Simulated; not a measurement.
**1T-PbI2 bilayer (AB) in a perpendicular field**

Aim: how the 1T-PbI2 bilayer (AB) screens a field along its normal, and what the field does to its bands. A positive field points along +c.

Calculated with an electronic-structure code; plane-wave DFT, PBE-D3(BJ), built-in PAW, in the first sound run; inputs show where later runs differ.

**1. The starting structure**

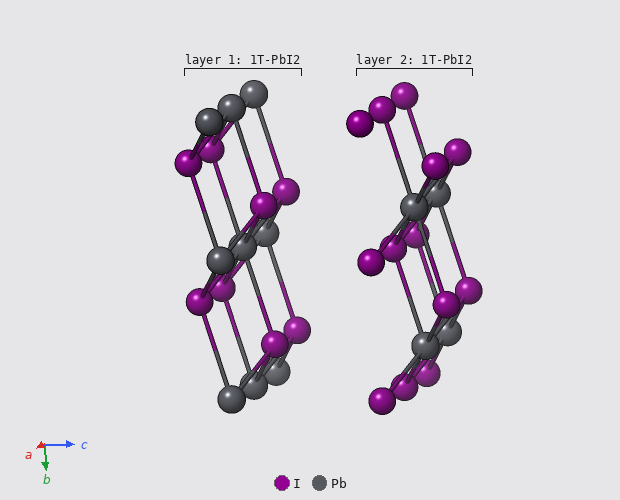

Start, viewed from the side, with the c axis across the page; iodine purple, lead dark grey. 2×2×1 cells are drawn. Bonds to atoms that aren't drawn are left out. Some periodic images of atoms are drawn too.

The cell holds 6 atoms: 4 I and 2 Pb. Its edges and angles: a = 4.660 Å, b = 4.660 Å, c = 44.778 Å, α = 90.0°, β = 90.0°, γ = 120.0°. Regions: layer 1: 1T-PbI2, 3 atoms (2 I and 1 Pb); layer 2: 1T-PbI2, 3 atoms (2 I and 1 Pb). Vacuum lies along c.

**2. Relaxing the slab**

The starting cell is a guess, so the in-plane lattice and the atoms are relaxed first, with the slab cut off from its images along the normal.

Input file input.yaml:

```yaml
crystal:
  lattice:
    - [4.66, 0.0, 0.0]
    - [-2.33, 4.0356783816, 0.0]
    - [0.0, 0.0, 44.7777087644]
  atoms:
    - { symbol: I, position: [0.6666666667, 0.3333333333, 0.4232016448] }
    - { symbol: Pb, position: [0.0, 0.0, 0.4431764764] }
    - { symbol: I, position: [0.3333333333, 0.6666666667, 0.463151308] }
    - { symbol: I, position: [0.0, 0.0, 0.536848692] }
    - { symbol: Pb, position: [0.3333333333, 0.6666666667, 0.5568235236] }
    - { symbol: I, position: [0.6666666667, 0.3333333333, 0.5767983552] }
  periodic: [true, true, false]
kpoints:
  mp_grid: { grid: [12, 12, 1] }
hamiltonian:
  xc: pbe
  dispersion: d3bj
scf:
  occupations: { method: fermi_dirac, width: 0.05 }
  convergence: { dr2_threshold: 1.0e-09 }
relax:
  f_tol: 0.004
  max_steps: 90
  cell: {}
output:
  write_potential: true
  write_density: true
  volumetric_format: npy
```

Started as:

```bash
$ dft run input.yaml --threads 4 --pin off --max-ram 6144MiB --backend cpu --events-out ev --progress --plain --runs-dir out
```

Numbers of over 12 decimals in the logs are rounded to 6 here.

The program printed:

```text
Warning: relax.cell: scf.convergence.dr2_threshold = 1e-9 eV is looser than the 2.10631962002e-10 eV advised for a relaxation that steers and ends on the stress (1e-10 eV for each atom of the cell: 6, times the square of relax.cell.stress_2d_tol = 0.05 N/m over 16.9 Å (the atoms' height at the walk's start and 5 Å past either face), 2.962e-2 GPa, over a crystal's default 0.05). What an SCF threshold leaves in a stress goes as its square root, and in the free energy as the threshold itself, and one threshold admits the most on a small cell: [figures from the program's tests cut] Set scf.convergence.dr2_threshold to 2.10631962002e-10 eV or tighter. [rest of the remark cut]
Engine: dft, aarch64-unknown-linux-gnu
Pseudopotentials: kind: paw
Pseudopotential: I, paw, valence charge 17, recommended cutoff 420 eV (normal), I.paw
Pseudopotential: Pb, paw, valence charge 14, recommended cutoff 420 eV (normal), Pb.paw
Functional definition: PBE
  parameter kappa = 0.804
  parameter beta = 0.066725
  exchange = pbe_x(kappa = kappa, mu = beta*pi^2/3)
  correlation = pbe_c(beta = beta)
Crystal: 6 atoms, lattice volume = 842.101 Å³
Basis set: ecut = 420 eV, 16535 PW (Γ), exchange–correlation on 64×64×600 points (8 copies of the dense FFT grid, shifted against one another)
Bands: 58, of which v1, the nominal top of the filled ones, is band 48 counted from 1 (47 counted from 0)
Symmetry: 12 space group operations
Space group: P-3m1 (ITA 164), of the structure as read, at distance tolerance 9.4e-5 Å
k-points: 19 of 144
Non-local potential: I, projectors of the file, l = 0: 2, l = 1: 2, l = 2: 2, l = 3: 2
Non-local potential: Pb, projectors of the file, l = 0: 2, l = 1: 2, l = 2: 2, l = 3: 2
PAW form: soft (Blöchl's): semilocal exchange-correlation on the pseudo side does not see the compensation charge
PAW one-centre angular grid: I, 590 points (default); XC on 64 Gauss nodes
PAW one-centre angular grid: Pb, 590 points (default); XC on 64 Gauss nodes
Initial density: superposition of atomic densities (neutral atoms: chi_scale 0, normalization atom), corrected by the library's trained network
Initial wavefunctions: pseudopotential atomic-orbital guess
Functional: x = pbe(κ = 0.804, μ = 0.219515), c = pbe(β = 0.066725)
SCF iter   1: F=—  HF=-53862.617133 eV  |F-HF|=—  |Δ(HF+E_count)|=         —  Δρ=1.12e-3  dr2=2.50e-2  ethr=1.77e-3  ⟨swp⟩=17.6  Hψ=7720  notcnv=0  defer=20
preconditioner: auto → Resta (q_TF=auto, 1.900 Å⁻¹)  ε∞=1.5  [insulator: Δε(μ)=1.182 eV  Ē_g=14.068 eV  σ=0.050 eV  W_gap=1.00  n_scr=116 (ndim 8)  ℏωp=9.6 eV  f_vac=0.762  D(μ)=0.00/eV (n_scr^D=0)  ε∞_Penn≈1.5  vacuum switching on, ρ_ref=1.4e-2 e/Å³]
SCF iter   2: F=—  HF=-53862.619721 eV  |F-HF|=—  |Δ(HF+E_count)|=   2.59e-3  Δρ=6.06e-4  dr2=5.31e-3  ethr=2.60e-5  ⟨swp⟩=3.6  Hψ=2883  notcnv=0  defer=74
SCF iter   3: F=—  HF=-53862.620571 eV  |F-HF|=—  |Δ(HF+E_count)|=   8.50e-4  Δρ=3.42e-4  dr2=4.05e-3  ethr=5.53e-6  ⟨swp⟩=3.8  Hψ=2644  notcnv=0  defer=74
SCF iter   4: F=—  HF=-53862.620482 eV  |F-HF|=—  |Δ(HF+E_count)|=   8.92e-5  Δρ=1.71e-4  dr2=3.08e-4  ethr=4.22e-6  ⟨swp⟩=2.9  Hψ=1594  notcnv=0  defer=74
SCF iter   5: F=—  HF=-53862.620871 eV  |F-HF|=—  |Δ(HF+E_count)|=   3.89e-4  Δρ=4.57e-5  dr2=1.81e-5  ethr=3.21e-7  ⟨swp⟩=3.4  Hψ=2133  notcnv=0  defer=74
SCF iter   6: F=—  HF=-53862.620896 eV  |F-HF|=—  |Δ(HF+E_count)|=   2.53e-5  Δρ=1.14e-5  dr2=1.09e-6  ethr=1.89e-8  ⟨swp⟩=3.7  Hψ=2606  notcnv=0  defer=74
SCF iter   7: F=—  HF=-53862.620918 eV  |F-HF|=—  |Δ(HF+E_count)|=   2.17e-5  Δρ=3.54e-6  dr2=1.06e-7  ethr=1.14e-9  ⟨swp⟩=3.7  Hψ=2348  notcnv=0  defer=74
SCF iter   8: F=—  HF=-53862.620918 eV  |F-HF|=—  |Δ(HF+E_count)|=   2.25e-7  Δρ=7.41e-7  dr2=5.35e-9  ethr=1.10e-10  ⟨swp⟩=2.9  Hψ=2115  notcnv=0  defer=76
SCF iter   9: F=-53862.620918 eV  HF=-53862.620918 eV  |F-HF|=2.40e-9  |Δ(HF+E_count)|=   2.18e-8  Δρ=2.15e-7  dr2=3.92e-10  ethr=1.04e-12  ⟨swp⟩=13.6  Hψ=9031  notcnv=0
SCF 1 converged in 9 iterations: F = -53862.620918 eV  dr2 = 3.92e-10
  greatest PAW one-centre occupation: 0.999 electrons in one spin orbital (limit 2), on the I atom at site 3 (counted from 0), in its partial waves of l = 2
relax step   1: F+E_penalty+E_count = -53862.62091834 eV  Δ(F+E_penalty+E_count) = +0.000e0 eV  max|allowed force component| = 4.170e0 eV/Å  Δτ_max = 0.0000 Å  P = +33.294 N/m  Ω = 842.101 Å³  fix = [c, alpha, beta]  reactions: c +0.000 N/m  (9 SCF iters, accepted)
Crystal: 6 atoms, lattice volume = 876.704 Å³
Basis set: ecut = 420 eV, 16943 PW (Γ), exchange–correlation on 64×64×600 points (8 copies of the dense FFT grid, shifted against one another)
Initial density: handed on by an earlier stage of this run
Initial wavefunctions: those handed on with the density
iter 1 solved again at ethr=6.63e-5 eV; its pass at ethr=3.10e-3 eV (dr2=6.36e-2 eV) is discarded
SCF iter   1: F=—  HF=-53866.429356 eV  |F-HF|=—  |Δ(HF+E_count)|=         —  Δρ=1.78e-3  dr2=6.54e-2  ethr=6.63e-5  ⟨swp⟩=4.3  Hψ=7974  notcnv=0
preconditioner: auto → Resta (q_TF=auto, 1.887 Å⁻¹)  ε∞=1.5  [insulator: Δε(μ)=1.284 eV  Ē_g=13.764 eV  σ=0.050 eV  W_gap=1.00  n_scr=116 (ndim 8)  ℏωp=9.4 eV  f_vac=0.758  D(μ)=0.00/eV (n_scr^D=0)  ε∞_Penn≈1.5  vacuum switching on, ρ_ref=1.4e-2 e/Å³]
SCF iter   2: F=—  HF=-53866.412243 eV  |F-HF|=—  |Δ(HF+E_count)|=   1.71e-2  Δρ=8.21e-4  dr2=4.39e-3  ethr=6.63e-5  ⟨swp⟩=4.9  Hψ=2086  notcnv=0  defer=5
SCF iter   3: F=—  HF=-53866.412569 eV  |F-HF|=—  |Δ(HF+E_count)|=   3.26e-4  Δρ=3.84e-4  dr2=1.98e-3  ethr=4.57e-6  ⟨swp⟩=3.5  Hψ=2180  notcnv=0  defer=5
SCF iter   4: F=—  HF=-53866.413008 eV  |F-HF|=—  |Δ(HF+E_count)|=   4.39e-4  Δρ=2.28e-4  dr2=2.77e-3  ethr=2.07e-6  ⟨swp⟩=3.6  Hψ=2420  notcnv=0  defer=5
SCF iter   5: F=—  HF=-53866.412640 eV  |F-HF|=—  |Δ(HF+E_count)|=   3.68e-4  Δρ=6.86e-5  dr2=2.74e-5  ethr=2.07e-6  ⟨swp⟩=2.7  Hψ=1441  notcnv=0  defer=7
SCF iter   6: F=—  HF=-53866.412659 eV  |F-HF|=—  |Δ(HF+E_count)|=   1.90e-5  Δρ=2.76e-5  dr2=7.50e-6  ethr=2.85e-8  ⟨swp⟩=3.2  Hψ=2405  notcnv=0  defer=7
SCF iter   7: F=—  HF=-53866.412690 eV  |F-HF|=—  |Δ(HF+E_count)|=   3.09e-5  Δρ=8.96e-6  dr2=6.57e-7  ethr=7.81e-9  ⟨swp⟩=3.3  Hψ=2512  notcnv=0  defer=8
SCF iter   8: F=—  HF=-53866.412690 eV  |F-HF|=—  |Δ(HF+E_count)|=   6.77e-8  Δρ=2.80e-6  dr2=6.48e-8  ethr=6.84e-10  ⟨swp⟩=3.0  Hψ=2220  notcnv=0  defer=8
SCF iter   9: F=—  HF=-53866.412690 eV  |F-HF|=—  |Δ(HF+E_count)|=   1.57e-8  Δρ=6.66e-7  dr2=3.15e-9  ethr=6.75e-11  ⟨swp⟩=3.0  Hψ=2223  notcnv=0  defer=9
[...]
relax step   9: F+E_penalty+E_count = -53869.87441240 eV  Δ(F+E_penalty+E_count) = -8.099e-2 eV  max|allowed force component| = 6.736e-2 eV/Å  Δτ_max = 0.1957 Å  P = -0.749 N/m  Ω = 867.856 Å³  energy of the carried Pulay correction = -9.092e-4 eV  fix = [c, alpha, beta]  reactions: c -0.000 N/m  (10 SCF iters, accepted)
relax step  10: F+E_penalty+E_count = -53869.93301255 eV  Δ(F+E_penalty+E_count) = -5.860e-2 eV  max|allowed force component| = 4.363e-2 eV/Å  Δτ_max = 0.1972 Å  P = -0.503 N/m  Ω = 837.925 Å³  energy of the carried Pulay correction = +1.501e-4 eV  fix = [c, alpha, beta]  reactions: c -0.000 N/m  (10 SCF iters, accepted)
relax step  11: F+E_penalty+E_count = -53869.95953330 eV  Δ(F+E_penalty+E_count) = -2.652e-2 eV  max|allowed force component| = 2.486e-2 eV/Å  Δτ_max = 0.1972 Å  P = -0.079 N/m  Ω = 807.146 Å³  energy of the carried Pulay correction = +1.279e-3 eV  fix = [c, alpha, beta]  reactions: c -0.000 N/m  (10 SCF iters, accepted)
relax step  12: F+E_penalty+E_count = -53869.96064221 eV  Δ(F+E_penalty+E_count) = -1.109e-3 eV  max|allowed force component| = 8.265e-3 eV/Å  Δτ_max = 0.0366 Å  P = +0.080 N/m  Ω = 802.078 Å³  energy of the carried Pulay correction = +1.469e-3 eV  fix = [c, alpha, beta]  reactions: c +0.000 N/m  (10 SCF iters, accepted)
relax step  13: F+E_penalty+E_count = -53869.96072733 eV  Δ(F+E_penalty+E_count) = -8.512e-5 eV  max|allowed force component| = 2.390e-3 eV/Å  Δτ_max = 0.0069 Å  P = +0.037 N/m  Ω = 802.116 Å³  energy of the carried Pulay correction = +1.468e-3 eV  fix = [c, alpha, beta]  reactions: c +0.000 N/m  (8 SCF iters, accepted)
relax step  14: F+E_penalty+E_count = -53869.96072230 eV  Δ(F+E_penalty+E_count) = +5.028e-6 eV  max|allowed force component| = 3.161e-4 eV/Å  Δτ_max = 0.0056 Å  P = -0.005 N/m  Ω = 803.517 Å³  energy of the carried Pulay correction = +1.415e-3 eV  fix = [c, alpha, beta]  reactions: c -0.000 N/m  (7 SCF iters, accepted)
Initial wavefunctions: pseudopotential atomic-orbital guess (no wavefunctions were taken with the density)
iter 1 solved again at ethr=1.34e-6 eV; its pass at ethr=3.10e-3 eV (dr2=1.29e-3 eV) is discarded
SCF iter   1: F=—  HF=-53869.959445 eV  |F-HF|=—  |Δ(HF+E_count)|=         —  Δρ=2.47e-5  dr2=9.44e-7  ethr=1.34e-6  ⟨swp⟩=4.9  Hψ=10407  notcnv=0
eigensolver tolerance schedule: the retry pair's looser diagonalisation over-reported the residual by 1366.88 of it (diagonalisation noise at 1.46 of the residual, at the tolerance the schedule requests for it); recorded, not acted on — ethr = c·dr2/N_el stays at c = 1.0e-1
preconditioner: auto → Resta (q_TF=auto, 1.915 Å⁻¹)  ε∞=1.5  [insulator: Δε(μ)=2.460 eV  Ē_g=13.279 eV  σ=0.050 eV  W_gap=1.00  n_scr=116 (ndim 8)  ℏωp=9.8 eV  f_vac=0.680  D(μ)=0.00/eV (n_scr^D=0)  ε∞_Penn≈1.5  vacuum switching on, ρ_ref=1.3e-2 e/Å³]
SCF iter   2: F=—  HF=-53869.959514 eV  |F-HF|=—  |Δ(HF+E_count)|=   6.88e-5  Δρ=1.18e-5  dr2=1.99e-7  ethr=9.83e-10  ⟨swp⟩=4.3  Hψ=3099  notcnv=0
SCF iter   3: F=—  HF=-53869.959514 eV  |F-HF|=—  |Δ(HF+E_count)|=   2.53e-7  Δρ=3.05e-6  dr2=1.11e-7  ethr=2.07e-10  ⟨swp⟩=3.2  Hψ=2261  notcnv=0
SCF iter   4: F=—  HF=-53869.959514 eV  |F-HF|=—  |Δ(HF+E_count)|=   3.36e-9  Δρ=1.18e-6  dr2=3.97e-8  ethr=1.16e-10  ⟨swp⟩=3.6  Hψ=2055  notcnv=0
SCF iter   5: F=—  HF=-53869.959514 eV  |F-HF|=—  |Δ(HF+E_count)|=  2.76e-10  Δρ=5.55e-7  dr2=1.29e-8  ethr=4.13e-11  ⟨swp⟩=2.0  Hψ=1221  notcnv=0
SCF iter   6: F=—  HF=-53869.959514 eV  |F-HF|=—  |Δ(HF+E_count)|=  8.73e-10  Δρ=2.36e-7  dr2=1.35e-9  ethr=1.34e-11  ⟨swp⟩=2.1  Hψ=1284  notcnv=0
SCF iter   7: F=-53869.959514 eV  HF=-53869.959514 eV  |F-HF|=1.02e-10  |Δ(HF+E_count)|=  8.73e-11  Δρ=5.39e-8  dr2=3.63e-11  ethr=1.04e-12  ⟨swp⟩=17.6  Hψ=7590  notcnv=0
SCF 15 converged in 7 iterations: F = -53869.959514 eV  dr2 = 3.63e-11
relax step  15: F+E_penalty+E_count = -53869.95951380 eV  Δ(F+E_penalty+E_count) = +1.209e-3 eV  max|allowed force component| = 3.187e-4 eV/Å  Δτ_max = 0.0000 Å  P = -0.011 N/m  Ω = 803.517 Å³  fix = [c, alpha, beta]  reactions: c -0.000 N/m  stress off target by 1.05e-2 N/m on what of the cell is left free  SCF on the basis re-selected at this cell (its energy is not comparable with the rows above)  (7 SCF iters)
basis re-selected at this cell: Δ(F+E_penalty+E_count) = +1.209e-3 eV, ΔP = -0.005 N/m vs the last step (what re-selecting the basis moved, of the pressure what is left beyond the Pulay correction that the steps carried, after the strain that the cell walked since its last selection, with what the two solves' SCF thresholds leave and, on support functions, any second-order correction that the steps lacked; it is no m [...]
WARN: The output density's exchange-correlation potential varies sharply where the density is thin. Do not read a vacuum level from v_tot or v_xc, or from such a field of the output density. On a cell that repeats whose density bears no net charge and no dipole along the vacuum's axis use v_es (v_loc + v_h of the components); under efield.dipole_correction with no amplitude use v_es + v_field, which holds any externa [...]
SCF converged after 7 iterations
Free energy (F): -53869.959514 eV
Harris-Foulkes:  -53869.959514 eV  (|F-HF|=1.02e-10)
Internal energy: -53869.959514 eV  (E = F + TS)
E sigma→0 (E₀):  -53869.959514 eV
Fermi energy:    -4.939899 eV
--- Per-component energies (eV) ---
  E_band       = -2821.458250
  E_kinetic    = 1326.827182
  E_local      = -321441.684560  (includes V_loc(G=0)·N_el)
  E_nonlocal   = 336.021665
  E_hartree    = 160030.082964
  E_xc         = -953.602842
  E_vxc        = -778.245795  (∫ρ·V_xc dr)
  E_paw        = -40069.693085  (= ΣΔE_a)
  E_vpaw       = -2324.541046  (= ΣTr[D̂ρ^β])
  E_aug_tail   = 0.000100  (compensation charges beyond the density's cutoff)
  E_ewald      = 146903.629719
  E_disp       = -1.540656  (pairwise vdW)
  E_smearing   = -0.000000  (= −TS)
  E_closure    = -0.000000  (closes the sum)
  Σ components = -53869.959514   (vs F -53869.959514, Δ=0.00e0)
--- Forces (eV/Å), atoms counted from 1 ---
  atom   1  I     -0.00000000     0.00000000    -0.00030940
  atom   2  Pb    -0.00000000     0.00000000     0.00031866
  atom   3  I      0.00000000    -0.00000000     0.00002310
  atom   4  I     -0.00000000     0.00000000    -0.00002310
  atom   5  Pb    -0.00000000     0.00000000    -0.00031866
  atom   6  I     -0.00000000    -0.00000000     0.00030940
  max |Σ_I F_I| component: 4.70e-18 eV/Å
--- 2D stress c σ (N/m, compression-positive) ---
       -0.010506      -0.000000      -0.000000
       -0.000000      -0.010506       0.000000
       -0.000000       0.000000      -0.000000
  P = ½ c Tr σ = -0.0105 N/m
--- Band table (eV; the first three rows and the last of 19) ---
  k-point 0: bands = [... 44 lower, -6.8987, -6.8319, -6.8319, -6.2843, -3.7866, -3.6718, -2.8455, -2.8455, ... 6 higher]
  k-point 1: bands = [... 44 lower, -6.9006, -6.8104, -6.5564, -6.2465, -3.5664, -3.4872, -2.9263, -2.8156, ... 6 higher]
  k-point 2: bands = [... 44 lower, -6.9218, -6.8056, -6.3578, -6.3114, -3.3541, -3.1668, -2.7847, -2.6283, ... 6 higher]
  k-point 18: bands = [... 44 lower, -7.3539, -7.1881, -6.4622, -6.4622, -2.6897, -2.4923, -2.4923, -2.2574, ... 6 higher]
  ° read free of the cell's end (the report's vacuum.weakly_bound_levels)
--- Relaxed structure (14 steps of the walk, 14 accepted, 1 SCFs on fresh bases) ---
  F+E_penalty+E_count = -53869.95951380 eV   max|allowed force component| = 3.187e-4 eV/Å   (the final SCF, on the basis selected at the relaxed cell)
  cell:  # Å, volume = 803.5173 Å³
    - [4.551991, 0, 0]
    - [-2.275995, 3.942140, 0]
    - [0, 0, 44.7777087644]
  atoms:
    - { symbol: I, position: [0.666667, 0.333333, 0.378495] }
    - { symbol: Pb, position: [-2.734873216511252e-17, 0, 0.420975] }
    - { symbol: I, position: [0.333333, 0.666667, 0.463343] }
    - { symbol: I, position: [-2.364286452649984e-19, 0, 0.536657] }
    - { symbol: Pb, position: [0.333333, 0.666667, 0.579025] }
    - { symbol: I, position: [0.666667, 0.333333, 0.621505] }
```

Elapsed: 3.1 min, on 4 threads of Arm Neoverse V2, shared host; peak memory 1.9 GiB.

Step by step:

| step | energy less that of the first step (eV) | largest force component (eV/Å) | volume (Å³) |
| --- | --- | --- | --- |
| 1 | 0.0000 | 4.1700 | 842.10 |
| 2 | -3.7918 | 2.6690 | 876.70 |
| 3 | -5.5975 | 1.6616 | 897.45 |
| 4 | -6.4264 | 0.9105 | 914.05 |
| 5 | -6.7730 | 0.4002 | 927.72 |
| 6 | -6.9500 | 0.2770 | 921.36 |
| 7 | -7.0739 | 0.1589 | 911.29 |
| 8 | -7.1725 | 0.0983 | 893.23 |
| 9 | -7.2535 | 0.0674 | 867.86 |
| 10 | -7.3121 | 0.0436 | 837.93 |
| 11 | -7.3386 | 0.0249 | 807.15 |
| 12 | -7.3397 | 0.0083 | 802.08 |
| 13 | -7.3398 | 0.0024 | 802.12 |
| 14 | -7.3398 | 0.0003 | 803.52 |
| 15* | -7.3386 | 0.0003 | 803.52 |

Relaxation steps marked * repeat the geometry before them on a plane-wave basis chosen anew for their cell, so energy and pressure can jump there.

Forces are held to the 12 operations that the run works with; a distortion that breaks them can't arise in this run.

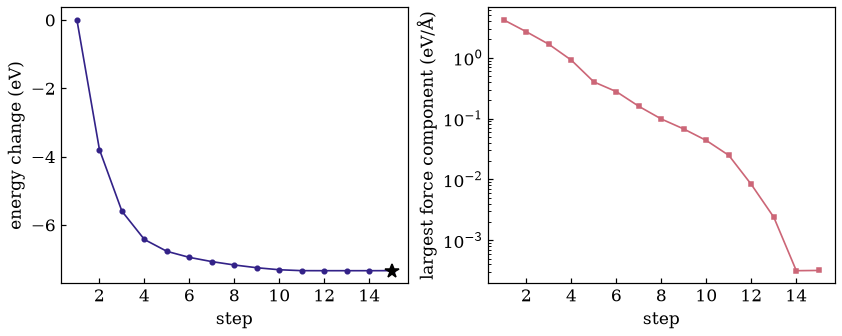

Energy and largest force along the relaxation. Stars mark steps on a basis chosen anew.

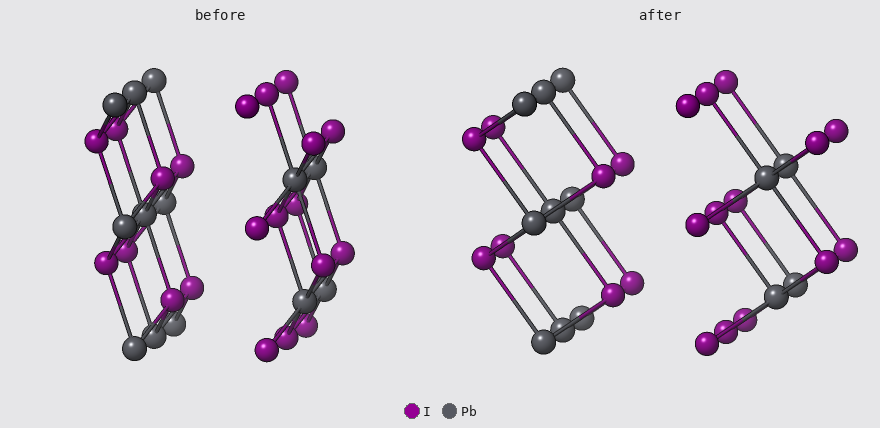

Before and after, at one scale. Bonds to atoms that aren't drawn are left out.

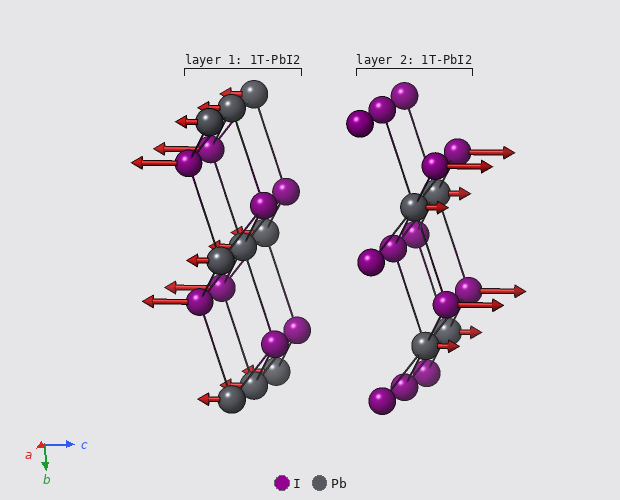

Displacements in the relaxation, scaled, measured against the changing cell; the longest in the cell stands for 2.00 Å. Bonds to atoms that aren't drawn are left out. 2×2×1 cells are drawn. Some periodic images of atoms are drawn too.

| cell as run | before | after | change |
| --- | --- | --- | --- |
| a (Å) | 4.660 | 4.552 | -2.3 % |
| b (Å) | 4.660 | 4.552 | -2.3 % |

The atoms that moved most (Å, along periodic axes as changes of fractional coordinates times the final cell, across vacuum about the mean position):

| atom | dx | dy | dz | length |
| --- | --- | --- | --- | --- |
| I1 | 0.000 | 0.000 | -2.002 | 2.002 |
| I6 | 0.000 | 0.000 | 2.002 | 2.002 |
| Pb5 | 0.000 | 0.000 | 0.994 | 0.994 |
| Pb2 | 0.000 | 0.000 | -0.994 | 0.994 |
| I3 | 0.000 | 0.000 | 0.009 | 0.009 |
| I4 | 0.000 | 0.000 | -0.009 | 0.009 |

Final coordinates:

```cif
data_structure
_symmetry_space_group_name_H-M 'P 1'
_symmetry_Int_Tables_number 1
_cell_length_a 4.5520
_cell_length_b 4.5520
_cell_length_c 44.7777
_cell_angle_alpha 90.000
_cell_angle_beta 90.000
_cell_angle_gamma 120.000
_cell_volume 803.52
loop_
_atom_site_label
_atom_site_type_symbol
_atom_site_fract_x
_atom_site_fract_y
_atom_site_fract_z
_atom_site_occupancy
I1 I 0.66667 0.33333 0.37849 1
Pb2 Pb 0.00000 0.00000 0.42098 1
I3 I 0.33333 0.66667 0.46334 1
I4 I 0.00000 0.00000 0.53666 1
Pb5 Pb 0.33333 0.66667 0.57902 1
I6 I 0.66667 0.33333 0.62151 1
```

Numbers from this step:

| Property | Result |
| --- | --- |
| gap on the k-mesh | 2.460 eV |

The lattice constant a goes from 4.660 to 4.552 Å.

[end of part 1 of 4]

[Logs are printed without paths, hosts, clocks, repeated set-up lines and the standing remarks that a program may print on its own settings, such as how far it seeks lower states.]

[Hosts, paths, dates, database ids (printed as entryN), source tags and the programs' standing remarks are cut or masked in the printed files.]

[Maps of the electrostatic potential energy from the program leave out the sawtooth potential of an applied field or a dipole correction, so their vacuum need not be flat; planar profiles and work functions include it.]
